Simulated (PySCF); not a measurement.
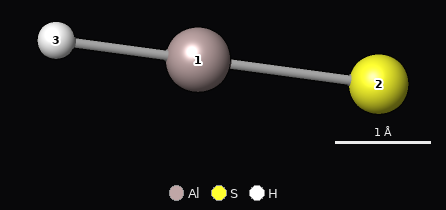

Figure 1. The structure as given in the input (ball-and-stick view, seen at an oblique angle; atoms are numbered from 1 in the order of the input). Sticks mark near contacts. Bond lengths as drawn: Al–H 1.57 Å and Al–S 2.00 Å.

## AlHS: frequency calculation

AlHS, computed with RKS PBE0-D4/def2-TZVP, density fitting (PySCF 2.14.0).

The geometry comes from this level: PBE0-D4/def2-TZVP.

**The input**
```python
import json, numpy as np
from pyscf import gto, scf, dft, mp, cc
EV, BOHR = 27.211386245988, 0.529177210903
mol = gto.M(atom="""
Al -0.821042 0.316811 0.625872
S -1.647559 1.387169 -0.845725
H -0.172380 -0.523147 1.781628
""", basis="def2-tzvp", charge=0, spin=0, max_memory=8670, verbose=0)
def mean_field(mol, dm=None):
    mf = dft.RKS(mol, xc="pbe0").density_fit()
    mf.conv_tol = 1e-9; mf.grids.level = 4
    mf.kernel(dm0=dm)
    if not mf.converged: mf = mf.newton().run(mf.mo_coeff, mf.mo_occ)
    assert mf.converged
    return mf
def d4(mol):
    from pyscf.dispersion.dftd4 import DFTD4Dispersion
    real = gto.M(atom=[(mol.atom_pure_symbol(i), mol.atom_coord(i)) for i in range(3)], unit='B', charge=mol.charge, spin=None, basis='def2-svp', verbose=0)
    r = DFTD4Dispersion(real, xc="pbe0", atm=True).get_dispersion(grad=True); return r["energy"], r["gradient"]
def energy_and_gradient(mol, dm=None):
    mf = mean_field(mol, dm); e, g = d4(mol)
    return mf, (mf.e_tot + e) * EV, (mf.nuc_grad_method().kernel()[:3] + g) * EV / BOHR
out = {}
from pyscf.hessian import thermo
mf = mean_field(mol); n = mol.natm; h = mf.Hessian().kernel(); x0 = mol.atom_coords()
for i in range(n):
    for a in range(3):
        g = []
        for s in (1, -1):
            x = x0.copy(); x[i, a] += s * 0.005; g.append(d4(mol.set_geom_(x, unit='B', inplace=False))[1])
        h[i, :, a, :] += (g[0] - g[1]) / 0.01
for i in range(n): h[i, i] -= h[i].sum(0)  # translational sum rule: the analytic Hessian lacks the grid's response
w = thermo.harmonic_analysis(mol, h, imaginary_freq=False)['freq_wavenumber']; r = w[w > 0] * 1.239842e-4; T = [298.15, 498.15, 698.15, 898.15]
print("Vibrations: " + " ".join(f"{a:.2f}" for a in w) + f" cm⁻¹, zero-point energy {r.sum() / 2:.6f} eV")
A = [r.sum() / 2 + 8.617333e-5 * t * np.log(1 - np.exp(-r / 8.617333e-5 / t)).sum() for t in T]
out.update(energy=(mf.e_tot + d4(mol)[0]) * EV, converged=True, hessian=(h.transpose(0, 2, 1, 3).reshape(3 * n, -1) * EV / BOHR**2).round(5).tolist(), temperatures=T, free_energy=A)
out['s2'] = mf.spin_square()[0]; out['nelec'] = mol.nelec
print(f"Total energy {out['energy']:.6f} eV, <S^2> {out['s2']:.4f}")
json.dump(out, open("out.json", "w"), default=float)
```

Command:
```bash
OMP_NUM_THREADS=4 python run.py
```

**Output**
```
Vibrations: 424.18 424.21 688.88 1992.33 cm⁻¹, zero-point energy 0.218807 eV
Total energy -17442.478833 eV, <S^2> 0.0000
```

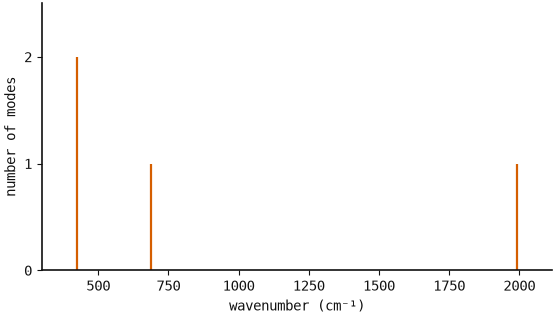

Figure 2. Harmonic vibrational wavenumbers from the force constants; neighbouring modes closer than 7 cm⁻¹ are counted in one stick. 4 modes from 424 to 1992 cm⁻¹, none imaginary.

**Key numbers**

- outcome: converged
- total energy: −17442.4788 eV
- hardware: 4 threads of Intel Xeon @ 2.50GHz, 180 GiB of memory available, shared host
- wall time: 30 s (CPU time 89 s)
- peak memory: 1.1 GiB
